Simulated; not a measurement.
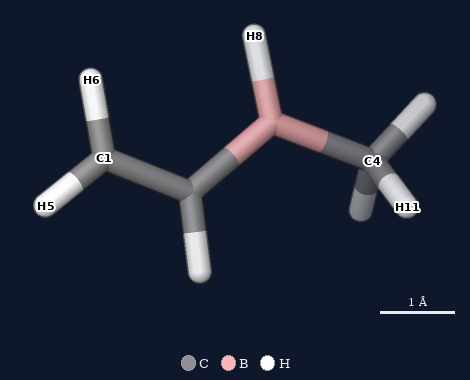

*The structure as given in the input (stick view, seen at a tilt; atoms are numbered from 1 in the order of the input).*

Bond lengths as drawn: B–C 1.54 to 1.56 Å, B–H 1.20 Å, C–C 1.34 Å and C–H 1.09 to 1.10 Å.

**Run report: C3H7B, geometry relaxation**

System: C3H7B.
Method: HF/STO-3G, RHF.

The geometry comes from this level: PBE0-D4/def2-TZVP. Figures and captions count atoms from 1; the log counts them from 0 in places.

## The input
```yaml
crystal:
  periodic: [false, false, false]
  atoms:
    - {symbol: C, position_ang: [-1.811200, 0.396800, 0.970100]}
    - {symbol: C, position_ang: [-0.942800, -0.124700, 0.097600]}
    - {symbol: B, position_ang: [0.556800, 0.239600, 0.148600]}
    - {symbol: C, position_ang: [1.587000, -0.368900, -0.853000]}
    - {symbol: H, position_ang: [-2.871700, 0.158400, 0.964800]}
    - {symbol: H, position_ang: [-1.475800, 1.092700, 1.734300]}
    - {symbol: H, position_ang: [-1.331100, -0.818800, -0.648500]}
    - {symbol: H, position_ang: [0.894500, 1.017600, 1.001800]}
    - {symbol: H, position_ang: [1.279900, -0.144300, -1.882900]}
    - {symbol: H, position_ang: [2.618100, -0.040700, -0.722200]}
    - {symbol: H, position_ang: [1.561700, -1.464800, -0.790200]}
basis:
  gaussian:
    orbitals: STO-3G
hamiltonian:
  xc: hf
relax:
  f_tol: 0.002
output: {orbitals: {seedname: orbitals}}
```

Machine: 1 thread of Arm Neoverse V2, 24 GiB of memory available, shared host.

Launched with:
```bash
dft run run.yaml --threads 1 --pin off --max-ram 3480MiB --events-out events.jsonl --progress --plain --runs-dir runs
```

## What the program printed
```
The last accepted step is kept in runs//last_step.txt (removed where the run ends without a failure and the disk answers)
Functional definition: HF
  name "HF"
  exchange = exact_x
  correlation = 0
404 factors; integrals over basis functions are off by at most 1.4e-5 eV
mean field evaluation 1: about -3825.4431 eV, gradient 1.5e1 eV
mean field evaluation 2: about -3825.5277 eV, gradient 1.5e1 eV
mean field evaluation 4: about -3826.4703 eV, gradient 1.5e0 eV
mean field evaluation 8: about -3826.4769 eV, gradient 7.8e-6 eV
mean field -3826.47694374 eV, -140.6204340033 hartree, gradient 2.5e-5 eV, S^2 0.000000; 0 other end points of the search recorded, 0 dependent functions left out
the calculation of the forces begins
reference -3826.47694374 eV, -140.6204340033 hartree; 15, 15 occupied and 12, 12 virtual orbitals, 404 factors
relax step   1: F+E_penalty+E_count = -3826.47694374 eV  Δ(F+E_penalty+E_count) = +0.000e0 eV  max|allowed force component| = 1.273e0 eV/Å  Δτ_max = 0.0000 Å  (28 SCF iters, accepted)
these checks for a lower state are left out or cut short: starts, cluster_reference, orbital_swaps, neighbouring_geometries, increment
404 factors; integrals over basis functions are off by at most 1.4e-5 eV
mean field evaluation 16: about -3826.5346 eV, gradient 7.6e-6 eV
mean field -3826.53462179 eV, -140.6225536324 hartree, gradient 7.6e-6 eV, S^2 0.000000; 0 other end points of the search recorded, 0 dependent functions left out
the calculation of the forces begins
reference -3826.53462179 eV, -140.6225536324 hartree; 15, 15 occupied and 12, 12 virtual orbitals, 404 factors
relax step   2: F+E_penalty+E_count = -3826.53462179 eV  Δ(F+E_penalty+E_count) = -5.768e-2 eV  max|allowed force component| = 1.522e-1 eV/Å  Δτ_max = 0.0405 Å  (24 SCF iters, accepted)
these checks for a lower state are left out or cut short: starts, cluster_reference, orbital_swaps, neighbouring_geometries, increment
404 factors; integrals over basis functions are off by at most 1.4e-5 eV
mean field -3826.53443530 eV, -140.6225467789 hartree, gradient 7.1e-6 eV, S^2 0.000000; 0 other end points of the search recorded, 0 dependent functions left out
the calculation of the forces begins
reference -3826.53443530 eV, -140.6225467789 hartree; 15, 15 occupied and 12, 12 virtual orbitals, 404 factors
relax step   3: F+E_penalty+E_count = -3826.53443530 eV  Δ(F+E_penalty+E_count) = +1.865e-4 eV  max|allowed force component| = 1.546e-1 eV/Å  Δτ_max = 0.0149 Å  (25 SCF iters, rejected (line search))
these checks for a lower state are left out or cut short: starts, cluster_reference, orbital_swaps, neighbouring_geometries, increment
404 factors; integrals over basis functions are off by at most 1.4e-5 eV
mean field -3826.53567585 eV, -140.6225923685 hartree, gradient 6.3e-6 eV, S^2 0.000000; 0 other end points of the search recorded, 0 dependent functions left out
the calculation of the forces begins
reference -3826.53567585 eV, -140.6225923685 hartree; 15, 15 occupied and 12, 12 virtual orbitals, 404 factors
relax step   4: F+E_penalty+E_count = -3826.53567585 eV  Δ(F+E_penalty+E_count) = -1.054e-3 eV  max|allowed force component| = 3.615e-2 eV/Å  Δτ_max = 0.0072 Å  (25 SCF iters, accepted)
these checks for a lower state are left out or cut short: starts, cluster_reference, orbital_swaps, neighbouring_geometries, increment
404 factors; integrals over basis functions are off by at most 1.4e-5 eV
mean field evaluation 32: about -3826.4642 eV, gradient 1.9e-4 eV
mean field -3826.53598604 eV, -140.6226037676 hartree, gradient 6.3e-6 eV, S^2 0.000000; 0 other end points of the search recorded, 0 dependent functions left out
the calculation of the forces begins
reference -3826.53598604 eV, -140.6226037676 hartree; 15, 15 occupied and 12, 12 virtual orbitals, 404 factors
relax step   5: F+E_penalty+E_count = -3826.53598604 eV  Δ(F+E_penalty+E_count) = -3.102e-4 eV  max|allowed force component| = 1.232e-2 eV/Å  Δτ_max = 0.0092 Å  (26 SCF iters, accepted)
these checks for a lower state are left out or cut short: starts, cluster_reference, orbital_swaps, neighbouring_geometries, increment
404 factors; integrals over basis functions are off by at most 1.4e-5 eV
mean field -3826.53603930 eV, -140.6226057248 hartree, gradient 6.3e-6 eV, S^2 0.000000; 0 other end points of the search recorded, 0 dependent functions left out
the calculation of the forces begins
reference -3826.53603930 eV, -140.6226057248 hartree; 15, 15 occupied and 12, 12 virtual orbitals, 404 factors
relax step   6: F+E_penalty+E_count = -3826.53603930 eV  Δ(F+E_penalty+E_count) = -5.326e-5 eV  max|allowed force component| = 3.730e-3 eV/Å  Δτ_max = 0.0051 Å  (25 SCF iters, accepted)
these checks for a lower state are left out or cut short: starts, cluster_reference, orbital_swaps, neighbouring_geometries, increment
404 factors; integrals over basis functions are off by at most 1.4e-5 eV
mean field -3826.53604284 eV, -140.6226058549 hartree, gradient 6.3e-6 eV, S^2 0.000000; 0 other end points of the search recorded, 0 dependent functions left out
the calculation of the forces begins
reference -3826.53604284 eV, -140.6226058549 hartree; 15, 15 occupied and 12, 12 virtual orbitals, 404 factors
relax step   7: F+E_penalty+E_count = -3826.53604284 eV  Δ(F+E_penalty+E_count) = -3.540e-6 eV  max|allowed force component| = 1.502e-3 eV/Å  Δτ_max = 0.0015 Å  (26 SCF iters, accepted)
404 factors; integrals over basis functions are off by at most 1.4e-5 eV
mean field evaluation 64: about -3826.5364 eV, gradient 1.9e-4 eV
```

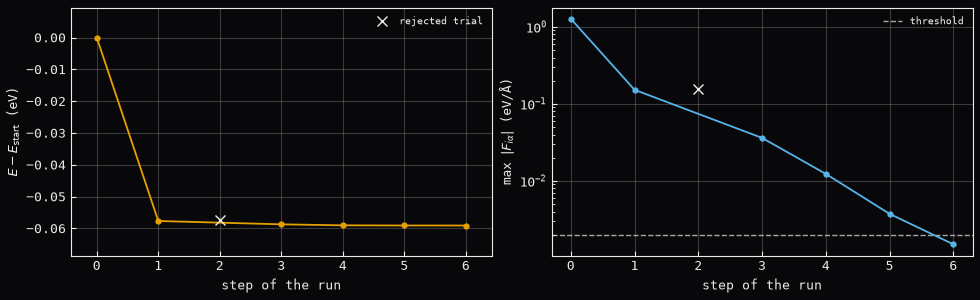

*Progress of the relaxation, step by step (the first geometry is step 0 here and step 1 in the log).*

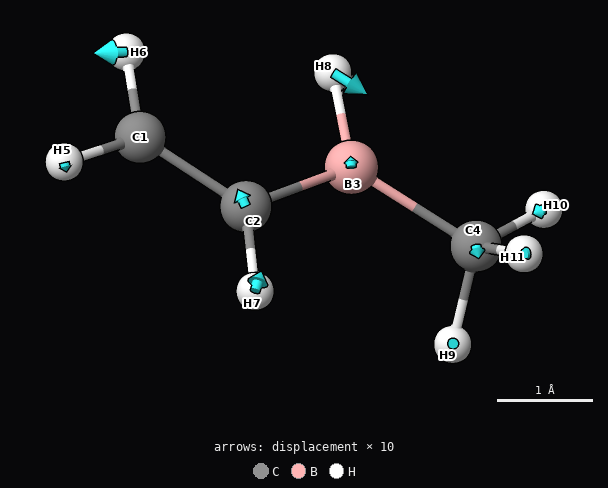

*The starting structure with the displacements as teal arrows, magnified 10 times (ball-and-stick view, seen at a tilt). The two geometries are laid on each other by the best rigid fit.*

Over 6 geometry steps the energy falls by 0.059 eV. The largest force component goes from 1.3 to 0.0015 eV/Å. The line search rejected the trial step at point 2 (counted from 0) and went back. The largest move after the best rigid fit is that of H8, 0.045 Å. Largest moves by element: H 0.045 Å, C 0.021 Å, B 0.013 Å. Among the contacts that change: B3–H8 1.203 → 1.163 Å, C1–C2 1.337 → 1.320 Å, B3–C4 1.560 → 1.577 Å, C4–H11 1.098 → 1.086 Å. (Atoms are counted from 1 in the order of the input.)

```
mean field -3826.53604284 eV, -140.6226058549 hartree, gradient 6.3e-6 eV, S^2 0.000000; 1 other end points of the search recorded, 0 dependent functions left out
the calculation of the forces begins
reference -3826.53604284 eV, -140.6226058549 hartree; 15, 15 occupied and 12, 12 virtual orbitals, 404 factors
Total energy: -3826.53604284 eV, -140.6226058549 hartree
Atom 0 at    -1.813475     0.396630     0.968097 Å, force    -0.001502     0.000110     0.000310 eV/Å
Atom 1 at    -0.945191    -0.115355     0.116551 Å, force     0.000373    -0.000306    -0.000377 eV/Å
Atom 2 at     0.560533     0.245010     0.159824 Å, force     0.001395    -0.000862    -0.000899 eV/Å
Atom 3 at     1.583417    -0.378379    -0.865500 Å, force     0.000453     0.000552    -0.000174 eV/Å
Atom 4 at    -2.871663     0.155720     0.953181 Å, force    -0.000083     0.000146    -0.000014 eV/Å
Atom 5 at    -1.514812     1.096078     1.740981 Å, force    -0.000106    -0.000204    -0.000138 eV/Å
Atom 6 at    -1.314413    -0.808616    -0.630229 Å, force    -0.000404     0.000477     0.000938 eV/Å
Atom 7 at     0.920917     0.993049     0.974510 Å, force    -0.000130     0.000055     0.000164 eV/Å
Atom 8 at     1.285476    -0.137669    -1.882147 Å, force     0.000277     0.000125     0.000315 eV/Å
Atom 9 at     2.602646    -0.041410    -0.724003 Å, force    -0.000208    -0.000134    -0.000407 eV/Å
Atom 10 at     1.571966    -1.462160    -0.790865 Å, force    -0.000064     0.000041     0.000283 eV/Å
Dipole moment:    -0.120422    -0.018080     0.009779 e Å
```

## Trajectory as extended XYZ (Å, eV, eV/Å), 7 frames, from step=1 to step=7
```
11
Properties=species:S:1:pos:R:3:forces:R:3 step=1 energy=-3826.47694
C    -1.8112    0.3968    0.9701    0.9674  -0.4915  -0.8515
C    -0.9428   -0.1247    0.0976   -1.1287   0.2713   0.6424
B     0.5568    0.2396    0.1486    0.1237   1.0864   1.2732
C     1.5870   -0.3689   -0.8530    0.3160  -0.6717  -0.8893
H    -2.8717    0.1584    0.9648    0.0736   0.0703   0.0578
H    -1.4758    1.0927    1.7343   -0.1936  -0.0610  -0.0260
H    -1.3311   -0.8188   -0.6485    0.1595   0.1910   0.1910
H     0.8945    1.0176    1.0018   -0.2688  -0.8448  -0.9499
H     1.2799   -0.1443   -1.8829    0.1943   0.0369   0.4566
H     2.6181   -0.0407   -0.7222   -0.3443  -0.0679   0.0060
H     1.5617   -1.4648   -0.7902    0.1007   0.4810   0.0897
11
Properties=species:S:1:pos:R:3:forces:R:3 step=2 energy=-3826.53462
C    -1.8095    0.3938    0.9692    0.0815   0.0314  -0.0510
C    -0.9479   -0.1193    0.1110   -0.1156  -0.0152   0.0081
B     0.5554    0.2437    0.1553   -0.0113   0.0406   0.0803
C     1.5831   -0.3759   -0.8614    0.0778  -0.1020  -0.1522
H    -2.8692    0.1600    0.9576   -0.0011   0.0084   0.0397
H    -1.4937    1.0920    1.7366   -0.0787  -0.0111   0.0274
H    -1.3275   -0.8089   -0.6344    0.0548   0.0030  -0.0030
H     0.9080    0.9938    0.9720    0.0061  -0.0064  -0.0128
H     1.2899   -0.1365   -1.8811    0.0050  -0.0241   0.0518
H     2.6021   -0.0388   -0.7187   -0.0053   0.0187   0.0236
H     1.5748   -1.4610   -0.7858   -0.0131   0.0568  -0.0118
11
Properties=species:S:1:pos:R:3:forces:R:3 step=3 energy=-3826.53444 accepted=F
C    -1.8144    0.4039    0.9625    0.0577  -0.1546   0.1155
C    -0.9482   -0.1119    0.1108   -0.0217   0.0057   0.0093
B     0.5583    0.2438    0.1581   -0.0169   0.0295  -0.0653
C     1.5845   -0.3789   -0.8644    0.0012  -0.0104   0.0212
H    -2.8698    0.1506    0.9630   -0.0111   0.0618  -0.0470
H    -1.5073    1.0915    1.7427   -0.0302   0.0546  -0.0366
H    -1.3195   -0.8082   -0.6319    0.0031   0.0094  -0.0199
H     0.9148    0.9944    0.9709    0.0197   0.0090   0.0278
H     1.2904   -0.1384   -1.8820   -0.0078   0.0081  -0.0055
H     2.6030   -0.0414   -0.7191    0.0030  -0.0009  -0.0004
H     1.5735   -1.4625   -0.7903    0.0030  -0.0121   0.0009
11
Properties=species:S:1:pos:R:3:forces:R:3 step=4 energy=-3826.53568
C    -1.8107    0.3953    0.9688    0.0217   0.0141  -0.0116
C    -0.9484   -0.1177    0.1118   -0.0272  -0.0048   0.0027
B     0.5563    0.2439    0.1562   -0.0041  -0.0060  -0.0019
C     1.5843   -0.3776   -0.8636    0.0138  -0.0146  -0.0228
H    -2.8699    0.1593    0.9592   -0.0061   0.0018   0.0133
H    -1.5005    1.0927    1.7389   -0.0361   0.0001   0.0156
H    -1.3238   -0.8084   -0.6342    0.0218  -0.0016  -0.0049
H     0.9106    0.9935    0.9714    0.0157   0.0108   0.0104
H     1.2902   -0.1379   -1.8817    0.0002  -0.0058   0.0014
H     2.6023   -0.0387   -0.7185    0.0018   0.0035   0.0034
H     1.5749   -1.4614   -0.7878   -0.0014   0.0025  -0.0056
11
Properties=species:S:1:pos:R:3:forces:R:3 step=5 energy=-3826.53599
C    -1.8126    0.3962    0.9687    0.0060  -0.0052  -0.0041
C    -0.9474   -0.1157    0.1137    0.0007   0.0094   0.0107
B     0.5582    0.2449    0.1574    0.0055  -0.0087  -0.0093
C     1.5844   -0.3786   -0.8650   -0.0095   0.0100   0.0123
H    -2.8712    0.1570    0.9580   -0.0022  -0.0016  -0.0042
H    -1.5094    1.0941    1.7411   -0.0054   0.0020   0.0026
H    -1.3186   -0.8077   -0.6331   -0.0003  -0.0017  -0.0010
H     0.9163    0.9938    0.9721    0.0045   0.0033   0.0026
H     1.2891   -0.1387   -1.8824   -0.0011   0.0017  -0.0083
H     2.6028   -0.0403   -0.7206    0.0013  -0.0011  -0.0018
H     1.5738   -1.4621   -0.7896    0.0006  -0.0081   0.0005
11
Properties=species:S:1:pos:R:3:forces:R:3 step=6 energy=-3826.53604
C    -1.8134    0.3964    0.9683    0.0000   0.0015   0.0017
C    -0.9456   -0.1152    0.1160   -0.0037   0.0008   0.0024
B     0.5602    0.2451    0.1590    0.0021   0.0012   0.0012
C     1.5838   -0.3785   -0.8654   -0.0034   0.0002   0.0005
H    -2.8716    0.1557    0.9541    0.0003  -0.0013  -0.0017
H    -1.5143    1.0954    1.7415    0.0012   0.0002  -0.0006
H    -1.3158   -0.8081   -0.6306    0.0032  -0.0005  -0.0015
H     0.9204    0.9936    0.9734   -0.0012  -0.0001   0.0005
H     1.2866   -0.1378   -1.8823    0.0004  -0.0006  -0.0011
H     2.6029   -0.0415   -0.7232    0.0002  -0.0003  -0.0003
H     1.5721   -1.4622   -0.7905    0.0010  -0.0011  -0.0012
11
Properties=species:S:1:pos:R:3:forces:R:3 step=7 energy=-3826.53604
C    -1.8135    0.3966    0.9681   -0.0015   0.0001   0.0003
C    -0.9452   -0.1154    0.1166    0.0004  -0.0003  -0.0004
B     0.5605    0.2450    0.1598    0.0014  -0.0009  -0.0009
C     1.5834   -0.3784   -0.8655    0.0005   0.0006  -0.0002
H    -2.8717    0.1557    0.9532   -0.0001   0.0001   0.0000
H    -1.5148    1.0961    1.7410   -0.0001  -0.0002  -0.0001
H    -1.3144   -0.8086   -0.6302   -0.0004   0.0005   0.0009
H     0.9209    0.9930    0.9745   -0.0001   0.0001   0.0002
H     1.2855   -0.1377   -1.8821    0.0003   0.0001   0.0003
H     2.6026   -0.0414   -0.7240   -0.0002  -0.0001  -0.0004
H     1.5720   -1.4622   -0.7909   -0.0001   0.0000   0.0003
```

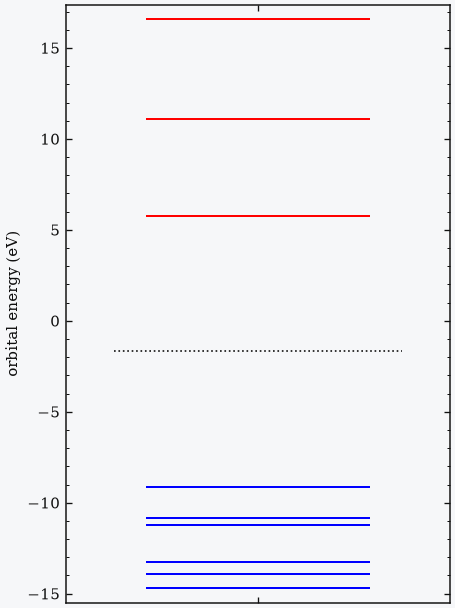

*Orbital energies near the frontier; the dotted line parts filled from empty levels, and levels within 0.02 eV of each other stand side by side.*

Highest filled −9.11 eV, lowest empty 5.77 eV, 14.88 eV apart.

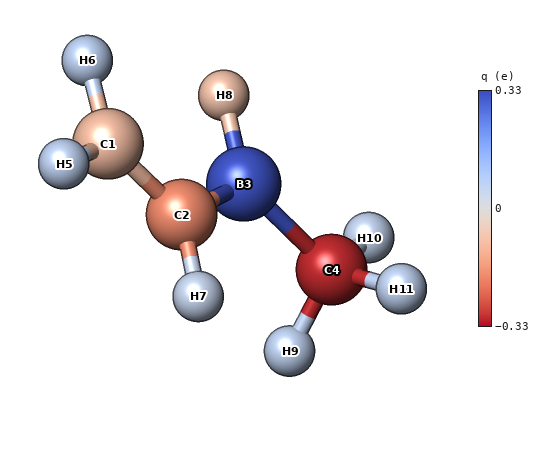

*Mulliken charges, as the colour of each atom (ball-and-stick view, seen at a tilt; atoms are numbered from 1 in the order of the input; Mulliken charges depend strongly on the basis).*

By element: C −0.30 to −0.09, B +0.31 and H −0.08 to +0.07 e.

## Key numbers

- outcome: converged
- total energy: −140.622606 hartree
- basis functions: 27
- largest force: 0.002 eV/Å
- SCF solution under orbital rotations: stable
- HOMO: −9.11 eV
- LUMO: 5.77 eV
- dipole moment: 0.59 D
- wall time: 3.6 s
- peak memory: 0.088 GiB
